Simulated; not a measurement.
**Single-point calculation of NiPt4 (part 1 of 2)**

- system: NiPt4 (P6₃/mmc, 10 atoms in the cell)
- method: DFT, PBE, plane waves, PAW, spin-polarised

The structure was made by a generator, so it may or may not be a known phase. Figures and captions count atoms from 1; the log counts them from 0 in places.

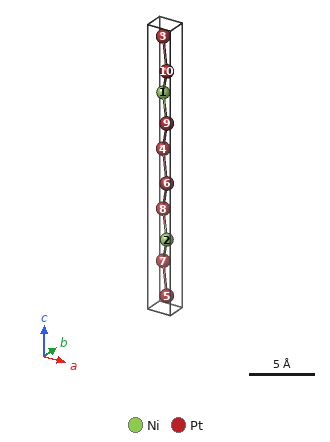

Figure 1. The structure (ball-and-stick view of the cell of the calculation, seen slightly off an axis; atoms are numbered from 1 in the order of the input).

**The input**
```yaml
crystal:
  lattice:
    - [2.7470599905, 0.0, 0.0]
    - [-1.3735299953, 2.3790237375, 0.0]
    - [0.0, 0.0, 22.8760112228]
  atoms:
    - { symbol: Ni, position: [0.3333333333, 0.6666666667, 0.75], spin: 0.98 }
    - { symbol: Ni, position: [0.6666666667, 0.3333333333, 0.25], spin: 0.98 }
    - { symbol: Pt, position: [0.3333333333, 0.6666666667, 0.9473903292] }
    - { symbol: Pt, position: [0.3333333333, 0.6666666667, 0.5526096708] }
    - { symbol: Pt, position: [0.6666666667, 0.3333333333, 0.0526096708] }
    - { symbol: Pt, position: [0.6666666667, 0.3333333333, 0.4473903292] }
    - { symbol: Pt, position: [0.3333333333, 0.6666666667, 0.1583487857], spin: 0.19 }
    - { symbol: Pt, position: [0.3333333333, 0.6666666667, 0.3416512143], spin: 0.19 }
    - { symbol: Pt, position: [0.6666666667, 0.3333333333, 0.6583487857], spin: 0.19 }
    - { symbol: Pt, position: [0.6666666667, 0.3333333333, 0.8416512143], spin: 0.19 }
basis:
  ecutwfc: "44.1 Ry"
kpoints:
  mp_grid: { grid: [18, 18, 2] }
hamiltonian:
  xc: pbe
scf:
  occupations: { method: cold, width: 0.001 }
output:
  forces: true
  eigenvalues: true
  stress: true
magnetization:
  spin_polarized: true
```

Machine: 4 threads of Intel Xeon @ 2.70GHz, 189 GiB of memory available, shared host.

Command:
```bash
dft run input.yaml --threads 4 --pin off --max-ram 8192MiB --backend cpu --events-out ev --progress --plain --runs-dir out
```

**Log**
```
Engine: dft, x86_64-unknown-linux-gnu
Pseudopotentials: kind: paw
Pseudopotential: Ni, paw, valence charge 18, recommended cutoff 420 eV (normal), Ni.paw
Pseudopotential: Pt, paw, valence charge 18, recommended cutoff 420 eV (normal), Pt.paw
Functional definition: PBE
  parameter kappa = 0.804
  parameter beta = 0.06672455060314922
  exchange = pbe_x(kappa = kappa, mu = beta*pi^2/3)
  correlation = pbe_c(beta = beta)
Crystal: 10 atoms, lattice volume = 149.502 Å³
Basis set: ecut = 600.0110667240353 eV, 5083 PW (Γ), exchange–correlation on 48×48×384 points (8 copies of the dense FFT grid, shifted against one another)
Bands: 110, of which v1, the nominal top of the filled ones, is band 90 counted from 1 (89 counted from 0)
Symmetry: 24 space group operations
Space group: P63/mmc (ITA 194), of the structure as read, at distance tolerance 5.3e-5 Å
Magnetic group: BNS 194.263 (UNI 1493), of the structure as read, at distance tolerance 5.3e-5 Å
k-points: 74 of 648
Non-local potential: Ni, projectors of the file, l = 0: 3, l = 1: 2, l = 2: 3, l = 3: 1
Non-local potential: Pt, projectors of the file, l = 0: 3, l = 1: 2, l = 2: 2, l = 3: 1
PAW form: soft (Blöchl's): semilocal exchange-correlation on the pseudo side does not see the compensation charge
PAW one-centre angular grid: Ni, 590 points (default); XC on 64 Gauss nodes
PAW one-centre angular grid: Pt, 590 points (default); XC on 64 Gauss nodes
Initial density: superposition of atomic densities (chi_scale 0.1, normalization cell)
Starting moments: Σ|m| = 2.72 μB on 6 of 10 sites
Initial wavefunctions: pseudopotential atomic-orbital guess
Functional: x = pbe(κ = 0.804, μ = 0.2195149727645171), c = pbe(β = 0.06672455060314922)
SCF iter   1: F=—  HF=-111862.668298 eV  |F-HF|=—  |Δ(HF+E_count)|=         —  Δρ=7.26e-2 (↑4.68e-2 ↓7.26e-2)  dr2=6.24e1  dr2_m=8.11e-1  M=1.766 μB ∫|m|=1.815 μB  β_m=0.30  ethr=3.10e-3  ⟨swp⟩=4.7  Hψ=55629  notcnv=0  defer=377
Mixer restart at iter 1: flushing history
preconditioner: auto → Resta (q_TF=auto, 2.814 Å⁻¹)  ε∞=13.5  [insulator: Δε(μ)=0.001 eV  Ē_g=8.603 eV  σ=0.001 eV  W_gap=0.60  n_scr=62 (ndim 8)  ℏωp=30.4 eV  f_vac=0.000  D(μ)=18.34/eV (n_scr^D=262)  ε∞_Penn≈13.5]
spin=Collinear: Resta preconditioning applied to the charge; magnetization (m = ρ↑ − ρ↓) channel mixes plain (no charge-response kernel on spin).
SCF iter   2: F=—  HF=-111863.515771 eV  |F-HF|=—  |Δ(HF+E_count)|=   8.47e-1  Δρ=4.06e-2 (↑2.40e-2 ↓4.06e-2)  dr2=6.47e0  dr2_m=4.52e-1  M=3.209 μB ∫|m|=3.299 μB  β_m=0.31  ethr=3.10e-3  ⟨swp⟩=2.6  Hψ=24917  notcnv=0  defer=1692
SCF iter   3: F=—  HF=-111862.824609 eV  |F-HF|=—  |Δ(HF+E_count)|=   6.91e-1  Δρ=2.55e-2 (↑2.03e-2 ↓2.55e-2)  dr2=4.90e0  dr2_m=2.00e-2  M=2.635 μB ∫|m|=2.735 μB  β_m=0.41  ethr=3.10e-3  ⟨swp⟩=2.0  Hψ=20161  notcnv=0  defer=1699
SCF iter   4: F=—  HF=-111863.400550 eV  |F-HF|=—  |Δ(HF+E_count)|=   5.76e-1  Δρ=1.36e-2 (↑7.35e-3 ↓1.36e-2)  dr2=4.74e-1  dr2_m=3.37e-2  M=3.062 μB ∫|m|=3.228 μB  β_m=0.38  ethr=2.72e-3  ⟨swp⟩=2.8  Hψ=25018  notcnv=0  defer=1697
SCF iter   5: F=—  HF=-111863.283450 eV  |F-HF|=—  |Δ(HF+E_count)|=   1.17e-1  Δρ=5.28e-3 (↑4.19e-3 ↓5.28e-3)  dr2=2.05e-1  dr2_m=2.84e-3  M=2.826 μB ∫|m|=3.004 μB  β_m=0.56  ethr=2.63e-4  ⟨swp⟩=2.4  Hψ=30007  notcnv=0  defer=1708
SCF iter   6: F=—  HF=-111863.291350 eV  |F-HF|=—  |Δ(HF+E_count)|=   7.90e-3  Δρ=5.81e-3 (↑2.30e-3 ↓5.81e-3)  dr2=6.97e-2  dr2_m=1.43e-2  M=3.063 μB ∫|m|=3.256 μB  β_m=0.78  ethr=1.14e-4  ⟨swp⟩=2.2  Hψ=19422  notcnv=0  defer=1708
SCF iter   7: F=—  HF=-111863.301115 eV  |F-HF|=—  |Δ(HF+E_count)|=   9.77e-3  Δρ=4.12e-3 (↑1.23e-3 ↓4.12e-3)  dr2=3.21e-2  dr2_m=5.16e-3  M=3.210 μB ∫|m|=3.414 μB  β_m=0.77  ethr=3.87e-5  ⟨swp⟩=2.0  Hψ=21868  notcnv=0  defer=1704
SCF iter   8: F=—  HF=-111863.299416 eV  |F-HF|=—  |Δ(HF+E_count)|=   1.70e-3  Δρ=6.35e-4 (↑2.95e-4 ↓6.35e-4)  dr2=3.78e-4  dr2_m=1.68e-4  M=3.210 μB ∫|m|=3.425 μB  β_m=0.88  ethr=1.79e-5  ⟨swp⟩=2.6  Hψ=25688  notcnv=0  defer=1704
SCF iter   9: F=—  HF=-111863.299331 eV  |F-HF|=—  |Δ(HF+E_count)|=   8.53e-5  Δρ=3.25e-4 (↑7.38e-5 ↓3.25e-4)  dr2=8.90e-5  dr2_m=3.88e-5  M=3.210 μB ∫|m|=3.428 μB  β_m=0.94  ethr=2.10e-7  ⟨swp⟩=3.0  Hψ=33915  notcnv=0  defer=1704
SCF iter  10: F=—  HF=-111863.299340 eV  |F-HF|=—  |Δ(HF+E_count)|=         —  Δρ=6.27e-4 (↑5.14e-5 ↓6.27e-4)  dr2=1.51e-3  dr2_m=1.16e-4  M=3.210 μB ∫|m|=3.430 μB  β_m=0.94  ethr=4.95e-8  ⟨swp⟩=3.0  Hψ=31462  notcnv=0  defer=1704
Mixer restart at iter 10: flushing history
iteration 10: the input's own smearing fills from here on; a Gaussian of 0.001 eV has filled iterations ahead of it
SCF iter  11: F=—  HF=-111863.304653 eV  |F-HF|=—  |Δ(HF+E_count)|=   5.31e-3  S|Δr|=    0.00e0  Δρ=1.15e-2 (↑2.14e-3 ↓1.15e-2)  dr2=5.32e-1  dr2_m=3.94e-2  M=3.469 μB ∫|m|=3.678 μB  β_m=0.50  ethr=4.95e-8  ⟨swp⟩=3.5  Hψ=33796  notcnv=0  defer=1704  recentre
SCF iter  12: F=—  HF=-111863.299336 eV  |F-HF|=—  |Δ(HF+E_count)|=   5.32e-3  S|Δr|=    0.00e0  Δρ=5.62e-4 (↑5.91e-5 ↓5.62e-4)  dr2=1.08e-3  dr2_m=9.52e-5  M=3.210 μB ∫|m|=3.430 μB  β_m=0.47  ethr=4.95e-8  ⟨swp⟩=3.4  Hψ=34119  notcnv=0  defer=1704
SCF iter  13: F=—  HF=-111863.299322 eV  |F-HF|=—  |Δ(HF+E_count)|=   1.40e-5  S|Δr|=    0.00e0  Δρ=9.02e-5 (↑8.09e-5 ↓9.02e-5)  dr2=3.70e-5  dr2_m=8.69e-6  M=3.210 μB ∫|m|=3.431 μB  β_m=0.47  ethr=4.95e-8  ⟨swp⟩=2.1  Hψ=18434  notcnv=0  defer=1704
SCF iter  14: F=—  HF=-111863.299324 eV  |F-HF|=—  |Δ(HF+E_count)|=   1.77e-6  S|Δr|=    0.00e0  Δρ=1.87e-4 (↑5.01e-5 ↓1.87e-4)  dr2=9.65e-5  dr2_m=1.38e-5  M=3.210 μB ∫|m|=3.431 μB  β_m=0.74  ethr=2.06e-8  ⟨swp⟩=2.0  Hψ=16241  notcnv=0  defer=1704  recentre
SCF iter  15: F=—  HF=-111863.299325 eV  |F-HF|=—  |Δ(HF+E_count)|=   1.35e-6  S|Δr|=    0.00e0  Δρ=1.51e-4 (↑2.94e-5 ↓1.51e-4)  dr2=6.10e-5  dr2_m=6.27e-6  M=3.210 μB ∫|m|=3.430 μB  β_m=0.57  ethr=2.06e-8  ⟨swp⟩=2.0  Hψ=18295  notcnv=0  defer=1704
SCF iter  16: F=—  HF=-111863.299324 eV  |F-HF|=—  |Δ(HF+E_count)|=   1.27e-6  S|Δr|=    0.00e0  Δρ=1.95e-5 (↑1.05e-5 ↓1.95e-5)  dr2=1.35e-6  dr2_m=2.08e-7  M=3.210 μB ∫|m|=3.430 μB  β_m=0.71  ethr=2.06e-8  ⟨swp⟩=1.8  Hψ=15217  notcnv=0  defer=1704
SCF iter  17: F=—  HF=-111863.299324 eV  |F-HF|=—  |Δ(HF+E_count)|=   4.14e-8  S|Δr|=    0.00e0  Δρ=3.26e-5 (↑4.19e-6 ↓3.26e-5)  dr2=3.62e-6  dr2_m=3.03e-7  M=3.210 μB ∫|m|=3.430 μB  β_m=0.71  ethr=7.51e-10  ⟨swp⟩=1.7  Hψ=15409  notcnv=0  defer=1704
SCF iter  18: F=—  HF=-111863.299324 eV  |F-HF|=—  |Δ(HF+E_count)|=   3.91e-8  S|Δr|=    0.00e0  Δρ=1.28e-5 (↑1.17e-6 ↓1.28e-5)  dr2=5.50e-7  dr2_m=4.98e-8  M=3.210 μB ∫|m|=3.430 μB  β_m=0.86  ethr=7.51e-10  ⟨swp⟩=1.0  Hψ=14576  notcnv=0  defer=1704
SCF iter  19: F=—  HF=-111863.299324 eV  |F-HF|=—  |Δ(HF+E_count)|=   5.14e-9  S|Δr|=    0.00e0  Δρ=7.27e-6 (↑1.20e-6 ↓7.27e-6)  dr2=2.48e-7  dr2_m=1.28e-8  M=3.210 μB ∫|m|=3.430 μB  β_m=0.64  ethr=3.06e-10  ⟨swp⟩=1.1  Hψ=14602  notcnv=0  defer=1704
SCF iter  20: F=-111863.299324 eV  HF=-111863.299324 eV  |F-HF|=4.83e-9  |Δ(HF+E_count)|=   2.58e-9  S|Δr|=    0.00e0  Δρ=1.17e-6 (↑2.63e-7 ↓1.17e-6)  dr2=4.96e-9  dr2_m=3.19e-10  M=3.210 μB ∫|m|=3.430 μB  ethr=5.56e-11  ⟨swp⟩=9.3  Hψ=66304  notcnv=0
SCF 1 converged in 20 iterations: F = -111863.299324 eV  dr2 = 4.96e-9
  greatest PAW one-centre occupation: 1.001 electrons in one spin orbital (limit 2), on the Ni atom at site 1 (counted from 0), in its partial waves of l = 1
```

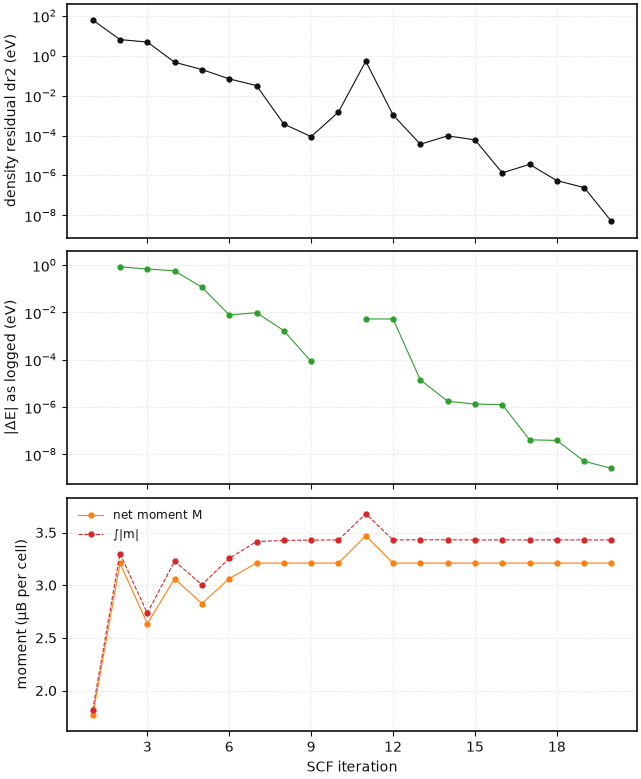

Figure 2. Convergence of the self-consistent field: density residual dr2, size of the energy change and magnetic moment against the SCF iteration. The residual falls unevenly and jumps up by a factor of two or more 4 times on the way down. The net moment goes from 1.8 to 3.2 μB per cell.

```
this state was not tested for a lower state beside it, because cold or Methfessel-Paxton smearing, or corrected tetrahedra, fill the levels in a way that the test cannot read (fill_not_monotonic; see scf.lower_state_search)
SCF converged after 20 iterations
Magnetization: 3.2099 μB (91.6049 up, 88.3951 down)
Absolute magnetization: 3.4308 μB (∫|ρ↑−ρ↓|, with the PAW one-centre terms)
Spin contamination: 0.1261 ħ² per cell (⟨S²⟩ above its minimum at these occupations)
Per-site moments (μB) at R_I (Å): [(0.917825001056657, 1.0844308308472048), (0.917825001056657, 1.084430830847205), (0.12521267974870726, 1.1331622460829556), (0.1252126797487071, 1.1331622460829556), (0.12521267974870684, 1.1331622460829556), (0.12521267974870695, 1.1331622460829556), (0.23651273452367585, 1.084430830847205), (0.2365127345236758, 1.084430830847205), (0.23651273452367594, 1.0844308308472048), (0.2365127345236757, 1.0844308308472048)]
Free energy (F): -111863.299324 eV
Harris-Foulkes:  -111863.299324 eV  (|F-HF|=4.83e-9)
Internal energy: -111863.299325 eV  (E = F + TS)
E sigma→0 (E₀):  -111863.299324 eV
Entropy (-TS):   0.000001 eV (0.000 meV/atom)
Fermi energy:    21.239745 eV
--- Per-component energies (eV) ---
  E_band       = -1767.762672
  E_kinetic    = 5658.934082
  E_local      = -20096.748120  (includes V_loc(G=0)·N_el)
  E_nonlocal   = 2876.670499
  E_hartree    = 7899.589625
  E_xc         = -2261.184134
  E_vxc        = -2637.806517  (∫ρ·V_xc dr)
  E_paw        = -78896.486518  (= ΣΔE_a)
  E_vpaw       = -3367.998538  (= ΣTr[D̂ρ^β])
  E_aug_tail   = 0.001075  (compensation charges beyond the density's cutoff)
  E_ewald      = -27044.075833
  E_smearing   = 0.000001  (= −TS)
  E_closure    = -0.000000  (closes the sum)
  Σ components = -111863.299324   (vs F -111863.299324, Δ=0.00e0)
```

Time and hardware: the run behind this (10 atoms in its input) took 2.7 min on 4 threads of Intel Xeon at 2.7 GHz. The machine was shared with other jobs. The program was a development build.
